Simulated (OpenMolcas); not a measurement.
Single-point calculation of MgO

- system: MgO (magnesium oxide), multiplicity 3, SMILES [O]=[Mg]
- method: FCI/STO-3G, ROHF (OpenMolcas 26.06)

The geometry is that of the parent species in another charge or spin state. The geometry comes from this level: PBE0-D4/def2-TZVP.

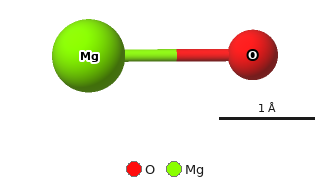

Fig. 1: The structure as given in the input (ball-and-stick view, seen on its broad side). Sticks mark near contacts. Bond lengths as drawn: Mg–O 1.73 Å.

### Input
```
* MgO full CI

&GATEWAY
 BasLib
 $CurrDir
 BasisSet
 O.STO-3G....
 O1 0.000000 0.000000 -0.045320 angstrom
 End of Basis
 BasisSet
 Mg.STO-3G....
 Mg2 0.000000 0.000000 1.687290 angstrom
 End of Basis

&SEWARD

&RASSCF
 FileOrb
 $CurrDir/step1.RasOrb
 Spin
 3
 Nactel
 16 0 0
 Inactive
 2
 Ras2
 12
 CIRoot
 3 3 1
 OrbListing
 Nothing
 OrbAppear
 Compact
 CIOnly
```

Command:
```bash
export MOLCAS_MEM=1860
pymolcas step2.input > step2.log
```

### Log
```
--- Start Module: gateway ---

                                              &GATEWAY

                       available to each process: 1.9 GB of memory, 1 thread

 Basis Set     1 Label: O.STO-3G....
 Basis set is read from library:.
 basistype.tbl is not found

 Basis Set     2 Label: MG.STO-3G....
 Basis set is read from library:.
 basistype.tbl is not found

++    Symmetry information:
      ---------------------

                    Character Table for C1

                             E
                    a        1  x, y, xy, Rz, z, xz, Ry, yz, Rx, I
--

++    Basis set information:
      ----------------------

      Basis set label: O.STO-3G.........

      Electronic valence basis set:
      ------------------
      Associated Effective Charge   8.000000 au
      Associated Actual Charge      8.000000 au
      Nuclear Model: Point charge

      Shell  nPrim  nBasis  Cartesian Spherical Contaminant
         s       6       2        X
         p       3       1        X

      Basis set label: MG.STO-3G.........

      Electronic valence basis set:
      ------------------
      Associated Effective Charge  12.000000 au
      Associated Actual Charge     12.000000 au
      Nuclear Model: Point charge

      Shell  nPrim  nBasis  Cartesian Spherical Contaminant
         s       9       3        X
         p       6       2        X
--

++    Molecular structure info:
      -------------------------

                    ************************************************
                    **** Cartesian Coordinates / bohr, angstrom ****
                    ************************************************

     Center  Label                x              y              z                     x              y              z
        1      O1               0.000000       0.000000      -0.085642              0.000000       0.000000      -0.045320
        2      MG2              0.000000       0.000000       3.188516              0.000000       0.000000       1.687290
--

            Nuclear Potential Energy             29.32051195 au

--- Stop Module: gateway /rc=_RC_ALL_IS_WELL_ ---

--- Start Module: seward ---

                                              &SEWARD

                       available to each process: 1.9 GB of memory, 1 thread

               SEWARD will generate:
                  Multipole Moment integrals up to order  2
                  Kinetic Energy integrals
                  Nuclear Attraction integrals (point charge)
                  One-Electron Hamiltonian integrals
                  Velocity integrals
                  Orbital angular momentum around (  0.0000   0.0000   1.8786 )
                  Velocity quadrupole around (  0.0000   0.0000   1.8786 )
                  Two-Electron Repulsion integrals

                   Integrals are discarded if absolute value <: 1.00E-14
                   Integral cutoff threshold is set to       <: 1.00E-16

            Nuclear Potential Energy             29.32051195 au

      Basis set specifications :
      Symmetry species         a
      Basis functions           14

--- Stop Module: seward /rc=_RC_ALL_IS_WELL_ ---

--- Start Module: rasscf ---

                                              &RASSCF

                       available to each process: 1.9 GB of memory, 1 thread

      Header of the ONEINT file:
      --------------------------

      OrdInt status: non-squared

      Cartesian coordinates in angstrom:
      -----------------------------------------------------
      No.  Label        X            Y            Z
      -----------------------------------------------------
       1   O1         0.00000000   0.00000000  -0.04532000
       2   MG2        0.00000000   0.00000000   1.68729000
      -----------------------------------------------------
      Nuclear repulsion energy =   29.32051195

++    Wave function specifications:
      -----------------------------

      Number of closed shell electrons           4
      Number of electrons in active shells      16
      Max number of holes in RAS1 space          0
      Max nr of electrons in RAS3 space          0
      Number of inactive orbitals                2
      Number of active orbitals                 12
      Number of secondary orbitals               0
      Spin quantum number                      1.0
      State symmetry                             1
--

++    Orbital specifications:
      -----------------------

      Symmetry species                           1
                                                 a
      Frozen orbitals                            0
      Inactive orbitals                          2
      Active orbitals                           12
      RAS1 orbitals                              0
      RAS2 orbitals                             12
      RAS3 orbitals                              0
      Secondary orbitals                         0
      Deleted orbitals                           0
      Number of basis functions                 14
--

++    CI expansion specifications:
      ----------------------------

      Number of CSFs                        113256
      Number of determinants                174240
      Number of root(s) required                 3
      Root chosen for geometry opt.              3
      CI roots used                              1     2     3
      weights                                0.333 0.333 0.333
      highest root included in the CI            3
      max. size of the explicit Hamiltonian    200
--

++    Optimization specifications:
      ----------------------------

      RASSCF algorithm: Conventional
      Maximum number of macro iterations       200
      Maximum number of SX iterations          100
      Threshold for RASSCF energy            1.000E-08
      Threshold for max MO rotation          1.000E-01
      Threshold for max BLB element          1.000E-04
      Level shift parameter                  5.000E-01
      Make Quasi-Newton update
--

      The MO-coefficients are taken from the file:
      step1.RasOrb
      Title: RASSCF canonical orbitals for CASPT2

      Total molecular charge    0.00

      ************************************************************************************************************************
      *                                            Wave function control section                                             *
      ************************************************************************************************************************

                                         CASCI only, no orbital optimization will be done.
                                         -------------------------------------------------

          iter iter root      energy       change     param      element    value   shift minimum  type update hh:mm:ss
 Nr of preliminary CI iterations:  10
        1   1    0    0  -270.88406287    0.00E+00   0.00E+00    2  14 1 -4.10E-03*  0.00   0.00    SX    NO    0:00:23

      ************************************************************************************************************************
                                                      Wave function printout:
                       occupation of active orbitals, and spin coupling of open shells (u,d: Spin up or down)
      ************************************************************************************************************************

      Note: transformation to natural orbitals
      has been made, which may change the order of the CSFs.

      printout of CI-coefficients larger than  0.05 for root  1
      energy=    -270.909371
      conf/sym  111111111111     Coeff  Weight
             1  2222222uu000  -0.97597 0.95251
           107  22222u2u2000   0.09802 0.00961
           181  22222u2u0020  -0.05038 0.00254
           208  22222u2ud00u  -0.05098 0.00260
           300  22222u2uu00d  -0.05942 0.00353

      printout of CI-coefficients larger than  0.05 for root  2
      energy=    -270.909371
      conf/sym  111111111111     Coeff  Weight
             2  222222u2u000  -0.97351 0.94772
            21  222222uud0u0   0.05545 0.00308
            36  222222uuu0d0  -0.06565 0.00431
           108  22222uu22000   0.09916 0.00983
           209  22222uu2d00u  -0.05084 0.00258
           301  22222uu2u00d  -0.06045 0.00365

      printout of CI-coefficients larger than  0.05 for root  3
      energy=    -270.833447
      conf/sym  111111111111     Coeff  Weight
             5  222222u20u00  -0.07280 0.00530
            16  2222222u00u0   0.07288 0.00531
           106  22222u22u000   0.96828 0.93757
           113  22222uu2du00   0.06796 0.00462
           119  22222uu2ud00  -0.07140 0.00510
           131  22222u2du0u0  -0.05948 0.00354
           133  22222u2ud0u0  -0.07984 0.00637
           165  22222u2uu0d0   0.10571 0.01117

      Natural orbitals and occupation numbers for root  1
      sym 1:   1.999660   1.998515   1.997771   1.997528   1.997971   1.966103   1.989426   0.998717   0.999884   0.018237
               0.012718   0.023469

      Natural orbitals and occupation numbers for root  2
      sym 1:   1.999660   1.998515   1.997528   1.997771   1.997971   1.966103   0.998717   1.989427   0.999884   0.012719
               0.018237   0.023469

      Natural orbitals and occupation numbers for root  3
      sym 1:   1.999554   1.998324   1.997835   1.997835   1.995016   1.011760   1.981369   1.981370   0.984408   0.020499
               0.020499   0.011531

      ************************************************************************************************************************
      *                                                    Final results                                                     *
      ************************************************************************************************************************

++    Final optimization conditions:
      ------------------------------

      Average CI energy                            -270.88406287
      RASSCF energy for state  3                   -270.83344698
      Super-CI energy                                 0.00000000
      RASSCF energy change                            0.00000000
      Max change in MO coefficients               0.000E+00
      Max non-diagonal density matrix element     0.000E+00
      Maximum BLB matrix element                 -4.105E-03
      (orbital pair   2,  14 in symmetry   1)
      Norm of electronic gradient            8.353E-03
--

      Final state energy(ies):
      ------------------------

::    RASSCF root number  1 Total energy:   -270.90937081
::    RASSCF root number  2 Total energy:   -270.90937081
::    RASSCF root number  3 Total energy:   -270.83344698
      Von Neumann Entropy (Root   1) =  1.22178

      Mulliken population analysis for root number:  1
      -----------------------------------------------

++    Molecular charges:
      ------------------

      Mulliken charges per centre
      ---------------------------

                O1      MG2
      Total    8.3744 11.6256

      N-E     -0.3744  0.3744

      Total electronic charge=   20.000000

      Total            charge=   -0.000000
--

      Expectation values of various properties for root number:  1
      -----------------------------------------------------------

++    Molecular properties:
      ---------------------

      Charge (e):
                      =   -0.0000
      Dipole Moment (debye):
      Origin of the operator (angstrom)=    0.0000    0.0000    0.9941
                   X=  1.1335E-13               Y=  5.2799E-14               Z=  2.7392E+00           Total=  2.7392E+00
      Quadrupole Moment (debye*angstrom):
      Origin of the operator (angstrom)=    0.0000    0.0000    0.9941
                  XX= -9.8707E+00              XY=  3.6024E-01              XZ=  2.8068E-13              YY= -1.0432E+01
                  YZ=  1.4217E-13              ZZ= -1.3764E+01
      In traceless form (debye*angstrom)
                  XX=  2.2272E+00              XY=  5.4036E-01              XZ=  4.2102E-13              YY=  1.3852E+00
                  YZ=  2.1325E-13              ZZ= -3.6124E+00
--

      Mulliken spin population analysis for root number:  1
      ---------------------------------------------------

++    Molecular charges:
      ------------------

      Mulliken spin population per centre
      ---------------------------

                O1      MG2
      Total    1.1961  0.8039

      Total electronic spin=    2.000000
--

      Von Neumann Entropy (Root   2) =  1.22178

      Mulliken population analysis for root number:  2
      -----------------------------------------------

++    Molecular charges:
      ------------------

      Mulliken charges per centre
      ---------------------------

                O1      MG2
      Total    8.3744 11.6256

      N-E     -0.3744  0.3744

      Total electronic charge=   20.000000

      Total            charge=   -0.000000
--

      Expectation values of various properties for root number:  2
      -----------------------------------------------------------

++    Molecular properties:
      ---------------------

      Charge (e):
                      =   -0.0000
      Dipole Moment (debye):
      Origin of the operator (angstrom)=    0.0000    0.0000    0.9941
                   X=  1.0810E-13               Y= -2.2221E-13               Z=  2.7391E+00           Total=  2.7391E+00
      Quadrupole Moment (debye*angstrom):
      Origin of the operator (angstrom)=    0.0000    0.0000    0.9941
                  XX= -1.0432E+01              XY= -3.6024E-01              XZ= -5.3707E-13              YY= -9.8707E+00
                  YZ=  1.1004E-12              ZZ= -1.3764E+01
      In traceless form (debye*angstrom)
                  XX=  1.3852E+00              XY= -5.4036E-01              XZ= -8.0560E-13              YY=  2.2272E+00
                  YZ=  1.6507E-12              ZZ= -3.6124E+00
--

      Mulliken spin population analysis for root number:  2
      ---------------------------------------------------

++    Molecular charges:
      ------------------

      Mulliken spin population per centre
      ---------------------------

                O1      MG2
      Total    1.1961  0.8039

      Total electronic spin=    2.000000
--

      Von Neumann Entropy (Root   3) =  1.21405

      Mulliken population analysis for root number:  3
      -----------------------------------------------

++    Molecular charges:
      ------------------

      Mulliken charges per centre
      ---------------------------

                O1      MG2
      Total    8.5115 11.4885

      N-E     -0.5115  0.5115

      Total electronic charge=   20.000000

      Total            charge=   -0.000000
--

      Expectation values of various properties for root number:  3
      -----------------------------------------------------------

++    Molecular properties:
      ---------------------

      Charge (e):
                      =   -0.0000
      Dipole Moment (debye):
      Origin of the operator (angstrom)=    0.0000    0.0000    0.9941
                   X= -1.1760E-13               Y=  2.0596E-13               Z=  3.0760E+00           Total=  3.0760E+00
      Quadrupole Moment (debye*angstrom):
      Origin of the operator (angstrom)=    0.0000    0.0000    0.9941
                  XX= -1.0300E+01              XY=  8.0434E-07              XZ=  4.1516E-13              YY= -1.0300E+01
                  YZ= -1.1667E-12              ZZ= -1.2881E+01
      In traceless form (debye*angstrom)
                  XX=  1.2909E+00              XY=  1.2065E-06              XZ=  6.2274E-13              YY=  1.2909E+00
                  YZ= -1.7501E-12              ZZ= -2.5817E+00
--

      Mulliken spin population analysis for root number:  3
      ---------------------------------------------------

++    Molecular charges:
      ------------------

      Mulliken spin population per centre
      ---------------------------

                O1      MG2
      Total    0.8816  1.1184

      Total electronic spin=    2.000000
--

      Average orbitals are written to the RASORB file
      Natural orbitals for root   1 are written to the RASORB.1 file
      Natural orbitals for root   2 are written to the RASORB.2 file
      Natural orbitals for root   3 are written to the RASORB.3 file
      Spin density orbitals for root   1 are written to the SPDORB.1 file
      Spin density orbitals for root   2 are written to the SPDORB.2 file
      Spin density orbitals for root   3 are written to the SPDORB.3 file

--- Stop Module: rasscf /rc=_RC_ALL_IS_WELL_ ---
           step2.SpdOrb.1 step2.SpdOrb.2 step2.SpdOrb.3 xmldump
--- Module rasscf spent 28 seconds ---

.##################.
.# Happy landing! #.
.##################.

    Timing: Wall=28.92 User=28.01 System=0.85
```

### Results in brief

| quantity | value |
| --- | --- |
| outcome | converged |
| total energy | −270.909371 hartree |
| basis functions | 14 |
| hardware | 1 thread of Arm Neoverse V1, 24 GiB of memory available, shared host |
| wall time | 29 s |
| peak memory | 0.37 GiB |
